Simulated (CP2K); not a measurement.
# AlSi3H6Cl (SMILES [AlH2][Si]1(Cl)[SiH2][SiH2]1) at PM3

Aim: the energy difference between two shapes of AlSi3H6Cl at PM3, from 2 runs. 

The calculation is run with CP2K 2026.2.

5 further runs of the same task are left out: 1 that didn't finish, 4 set aside as unsound or not needed.

**1. The structure to begin with**

The species is AlSi3H6Cl (11 atoms), meant as a singlet with charge 0. SMILES: `[AlH2][Si]1(Cl)[SiH2][SiH2]1`. The shape comes from a force field and isn't a relaxed structure.

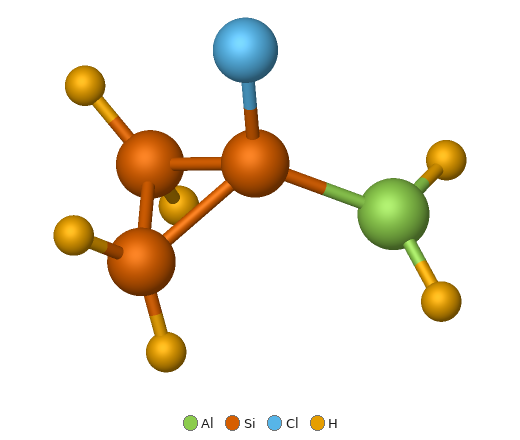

The structure, seen from a chosen angle (aluminium green, silicon orange, chlorine blue, hydrogen amber).

**2. Energy and forces at PM3**

mol.inp

```
&GLOBAL
    PROJECT_NAME mol
    RUN_TYPE ENERGY_FORCE
    PRINT_LEVEL MEDIUM
&END GLOBAL

&FORCE_EVAL
    METHOD QUICKSTEP
    &DFT
        &QS
            METHOD PM3
            EPS_DEFAULT 1.0E-10
            &SE
                &COULOMB
                    CUTOFF [angstrom] 50
                    RC_RANGE [angstrom] 0
                &END COULOMB
                &EXCHANGE
                    CUTOFF [angstrom] 50
                    RC_RANGE [angstrom] 0
                &END EXCHANGE
            &END SE
        &END QS
        ! isolated system
        &POISSON
            PERIODIC NONE
            POISSON_SOLVER ANALYTIC
        &END POISSON
        ! SCF settings
        &SCF
            SCF_GUESS ATOMIC
            EPS_SCF 1.0E-06
            MAX_SCF 80
            &DIAGONALIZATION
                ALGORITHM STANDARD
            &END DIAGONALIZATION
            &MIXING
                METHOD DIRECT_P_MIXING
                ALPHA 0.4
            &END MIXING
        &END SCF
        &PRINT
            &MOMENTS
                PERIODIC F
                REFERENCE COM
                MAX_MOMENT 1
            &END MOMENTS
            &MO ON
                ENERGIES T
                OCCUPATION_NUMBERS T
                NDIGITS 6
                &EACH
                    QS_SCF 0
                &END EACH
                ADD_LAST NUMERIC
            &END MO
            &HIRSHFELD OFF
            &END HIRSHFELD
        &END PRINT
    &END DFT
    &SUBSYS
        &CELL
            ABC 20.1 21.9 20.9
            PERIODIC NONE
        &END CELL
        &COORD
            Al     0.190600     2.084100    -1.123200
            Si     0.614900     0.412600     0.413500
            Cl     1.765300     0.781900     2.091100
            Si    -1.095100    -0.815200     0.905900
            Si     0.524700    -1.719700    -0.269800
            H     -0.924300     3.275400    -0.769700
            H      0.892500     2.141400    -2.554400
            H     -2.315900    -0.496400     0.090900
            H     -1.221000    -1.240300     2.356200
            H      0.258200    -1.866700    -1.666200
            H      1.375300    -2.614100     0.546300
        &END COORD
        &TOPOLOGY
            &CENTER_COORDINATES
            &END CENTER_COORDINATES
        &END TOPOLOGY
    &END SUBSYS
    ! extra output
    &PRINT
        &FORCES ON
        &END FORCES
    &END PRINT
&END FORCE_EVAL
```

On the command line:

```sh
$ OMP_NUM_THREADS=1 cp2k.psmp -i mol.inp -o mol.out
```

Output:

```text
CP2K| version string:                                       CP2K version 2026.2
[...]
 GLOBAL| Method name                                                        CP2K
[...]
 GLOBAL| Run type                                                   ENERGY_FORCE
[...]
                             - Atoms:                                         11
[...]
                             - Spherical basis functions:                     26
[...]
 Number of electrons:                                                         28
[...]
     1 P_Mix/Diag. 0.40E+00    0.0     0.80379835       -20.4520693403 -2.05E+01
[...]
    22 DIIS/Diag.  0.17E-06    0.0     0.00000056       -24.6952864263 -9.80E-12
  *** SCF run converged in    22 steps ***
  Core-core repulsion energy [eV]:                           1304.95507740810717
  Core Hamiltonian energy [eV]:                              -964.40209990949393
  Two-electron integral energy [eV]:                        -2025.09179178603290
  Electronic energy [eV]:                                   -1976.94799580251038
  Total energy [eV]:                                         -671.99291839440332
  Atomic reference energy [eV]:                               676.22525959394409
  Heat of formation [kcal/mol]:                                97.60011440576577
[...]
 SE_DIPOLE| Moment [Debye]          0.65331253      -0.02527700       1.11138754
 SE_DIPOLE| Derivative [a.u.]       0.00000000       0.00000000       0.00000000
 ENERGY| Total FORCE_EVAL ( QS ) energy [hartree]            -24.695286426328252
 FORCES| Atomic forces [hartree/bohr]
 FORCES|   Atom     x               y               z               |f|
 FORCES|      1 -1.92424203E-02  4.31809395E-02 -2.58653752E-02   5.38876786E-02
 FORCES|      2  3.21634507E-02  2.71059370E-02  1.96688072E-02   4.64336231E-02
 FORCES|      3  4.17513752E-03  1.29185039E-03  1.08824726E-03   4.50387976E-03
 FORCES|      4 -4.76373094E-02 -8.19653184E-03  2.09301360E-02   5.26741585E-02
 FORCES|      5  1.78179342E-02 -2.51653665E-02 -4.24067106E-03   3.11248734E-02
 FORCES|      6  2.19798117E-02 -2.20372475E-02 -6.67750083E-03   3.18330240E-02
 FORCES|      7 -6.95463865E-03 -2.53130798E-04  1.38354054E-02   1.54870758E-02
 FORCES|      8 -1.19024954E-03 -3.90130272E-03  8.96649378E-03   9.85062778E-03
 FORCES|      9 -5.73930287E-03  2.51246962E-03 -9.23159664E-03   1.11568131E-02
 FORCES|     10  2.52243504E-03 -9.09064785E-03 -1.09976584E-02   1.44896876E-02
 FORCES|     11  2.10515167E-03 -5.44696921E-03 -7.47628749E-03   9.48662278E-03
 FORCES| Sum    -3.24393290E-16  1.80411242E-16  3.33066907E-16
 FORCES| Total atomic force                                       4.98711126E-16
[...]
```

It took 1.1 s on 1 thread of Intel Xeon Platinum 8375C at 2.90GHz (Ice Lake), shared host; peak memory 0.19 GiB.

**3. The distorted shape**

gas.inp

```
&FORCE_EVAL
    METHOD Quickstep
    &DFT
        CHARGE 0
        MULTIPLICITY 1
        &QS
            METHOD PM3
            EPS_DEFAULT 1.0E-10
            &SE
                &COULOMB
                    CUTOFF [angstrom] 50
                    RC_RANGE [angstrom] 0
                &END COULOMB
                &EXCHANGE
                    CUTOFF [angstrom] 50
                    RC_RANGE [angstrom] 0
                &END EXCHANGE
            &END SE
        &END QS
        &POISSON
            PERIODIC NONE
            POISSON_SOLVER ANALYTIC
        &END POISSON
        ! self-consistent field
        &SCF
            SCF_GUESS ATOMIC
            EPS_SCF 1.0E-06
            MAX_SCF 80
            &DIAGONALIZATION
                ALGORITHM STANDARD
            &END DIAGONALIZATION
            &MIXING
                METHOD DIRECT_P_MIXING
                ALPHA 0.4
            &END MIXING
        &END SCF
        &PRINT
            &MOMENTS
                PERIODIC F
                REFERENCE COM
                MAX_MOMENT 1
            &END MOMENTS
            &MO ON
                ENERGIES T
                OCCUPATION_NUMBERS T
                NDIGITS 6
                &EACH
                    QS_SCF 0
                &END EACH
                ADD_LAST NUMERIC
            &END MO
            &HIRSHFELD OFF
            &END HIRSHFELD
        &END PRINT
    &END DFT
    &SUBSYS
        ! box in angstrom
        &CELL
            ABC [angstrom] 20.1 21.8 20.9
            PERIODIC NONE
        &END CELL
        &COORD
            Al     0.181735     2.302485    -1.269118
            Si     0.408989     0.369719     0.483491
            Cl     1.669709     0.769544     2.053418
            Si    -1.037035    -0.967017     0.947482
            Si     0.483151    -1.798236    -0.242493
            H     -1.052626     3.275704    -0.761037
            H      0.813326     2.193777    -2.547781
            H     -2.407390    -0.543046     0.095391
            H     -1.208087    -1.166958     2.339739
            H      0.232538    -1.917581    -1.633331
            H      1.420190    -2.504897     0.607989
        &END COORD
        &TOPOLOGY
            &CENTER_COORDINATES
            &END CENTER_COORDINATES
        &END TOPOLOGY
    &END SUBSYS
    &PRINT
        &FORCES ON
        &END FORCES
    &END PRINT
&END FORCE_EVAL

&GLOBAL
    PROJECT gas
    RUN_TYPE ENERGY_FORCE
    PRINT_LEVEL MEDIUM
&END GLOBAL
```

On the command line:

```sh
$ OMP_NUM_THREADS=1 cp2k.psmp -i gas.inp -o gas.out
```

Output:

```text
CP2K| version string:                                       CP2K version 2026.2
[...]
 GLOBAL| Method name                                                        CP2K
[...]
 GLOBAL| Run type                                                   ENERGY_FORCE
[...]
                             - Atoms:                                         11
[...]
                             - Spherical basis functions:                     26
[...]
 Number of electrons:                                                         28
[...]
     1 P_Mix/Diag. 0.40E+00    0.0     0.80672456       -20.4174924520 -2.04E+01
[...]
    25 DIIS/Diag.  0.98E-07    0.0     0.00000035       -24.6649754231 -1.19E-12
  *** SCF run converged in    25 steps ***
  Core-core repulsion energy [eV]:                           1304.08361763917492
  Core Hamiltonian energy [eV]:                              -964.20282429168424
  Two-electron integral energy [eV]:                        -2022.09781479562139
  Electronic energy [eV]:                                   -1975.25173168949459
  Total energy [eV]:                                         -671.16811405032001
  Atomic reference energy [eV]:                               676.22525959394409
  Heat of formation [kcal/mol]:                               116.62055594144111
[...]
 SE_DIPOLE| Moment [Debye]          0.46425106      -0.25278638       0.94270878
 SE_DIPOLE| Derivative [a.u.]       0.00000000       0.00000000       0.00000000
 ENERGY| Total FORCE_EVAL ( QS ) energy [hartree]            -24.664975423093587
 FORCES| Atomic forces [hartree/bohr]
 FORCES|   Atom     x               y               z               |f|
 FORCES|      1 -3.20187383E-02 -8.37412928E-03  5.41818329E-02   6.34901304E-02
 FORCES|      2  3.09699244E-02  6.82529999E-02 -2.68008905E-02   7.95983414E-02
 FORCES|      3  4.74989464E-03  2.77925465E-03  2.64421586E-03   6.10554117E-03
 FORCES|      4 -9.19927723E-02  1.06250284E-02 -1.47998412E-02   9.37795110E-02
 FORCES|      5  1.90758572E-02 -1.26609615E-02 -5.90285700E-03   2.36438574E-02
 FORCES|      6  2.34382813E-02 -1.55557518E-02 -1.17053695E-02   3.04688385E-02
 FORCES|      7  9.65006613E-03  8.06125591E-04 -2.06976668E-02   2.28509743E-02
 FORCES|      8  3.33411488E-02 -1.65682830E-02  2.86825944E-02   4.69982066E-02
 FORCES|      9 -7.77569617E-03 -6.78081215E-03  1.23475625E-02   1.60904681E-02
 FORCES|     10  2.60072218E-03 -1.09509698E-02 -1.25514137E-02   1.68589881E-02
 FORCES|     11  7.96131211E-03 -1.15725012E-02 -5.39816700E-03   1.50481055E-02
 FORCES| Sum    -2.42861287E-17  5.23886490E-16  5.41233725E-16
 FORCES| Total atomic force                                       7.53645019E-16
[...]
```

Wall time 1.1 s (1 thread of Intel Xeon Platinum 8375C at 2.90GHz (Ice Lake), shared host); peak memory 0.19 GiB.

**4. What came out**

Level: PM3.

| quantity | value |
| --- | --- |
| first shape: total energy | -24.69529 Eh |
| first shape: dipole moment | 1.29 D |
| first shape: HOMO energy | -8.85 eV |
| first shape: heat of formation at this unrelaxed shape | 97.6 kcal/mol |
| first shape: largest force on an atom | 2.771 eV/Å |
| distorted shape: total energy | -24.66498 Eh |
| distorted shape: dipole moment | 1.08 D |
| distorted shape: HOMO energy | -8.51 eV |
| distorted shape: heat of formation at this unrelaxed shape | 116.6 kcal/mol |
| distorted shape: largest force on an atom | 4.822 eV/Å |
| energy change with the atoms displaced | 0.825 eV |

**Reading.** With the atoms displaced the energy rises by 0.82 eV (79.6 kJ/mol). The first shape isn't relaxed at this level, so the change isn't measured from a minimum. The largest force (first shape) is 2.77 eV/Å: the shape isn't a stationary point for this species at this level.
